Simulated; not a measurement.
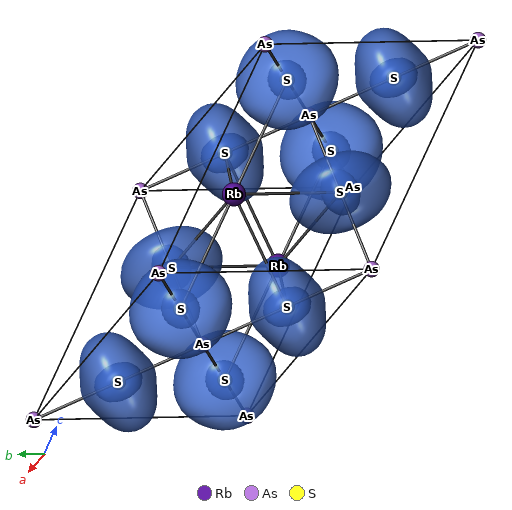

*RbAsS3. Isosurface of the electron localisation function at 0.7 (blue), seen at an oblique angle. Core shells and regions of very low density are left out. Sticks mark near contacts.*

Space group Pm-3m (the run itself found I4/mcm); a cell that goes back to a database of computed crystals (as listed there, or changed since), not necessarily the ambient phase; started from the SrTiO3-140 prototype, which need not be the ambient phase.

Computed with an electronic-structure code, DFT, r2SCAN+rVV10, plane waves, PAW.

Q: Identify the bonds, lone pairs and shells in this picture.

A: The ELF exceeds this value in six regions wrapped around S (the valence shell of each), counted in one cell of 10 atoms. Any copies at cell faces, edges or corners count once. Profiles from the grid: As–S (2.43 Å): the ELF peaks at about 0.75 between the atoms. Rb–S (3.44 Å): the ELF peaks at about 0.90 in the valence shell of S, 0.9 Å from its nucleus, and drops to about 0.05 between the two atoms (an ionic contact with no shared pair).

Timing: the r2SCAN+rVV10 single point behind this (10 atoms in its input) took 19 s (wall time) on 4 threads of Arm Neoverse V2, with a peak memory of 1.8 GiB. The host was shared with other jobs. The program was a development build.
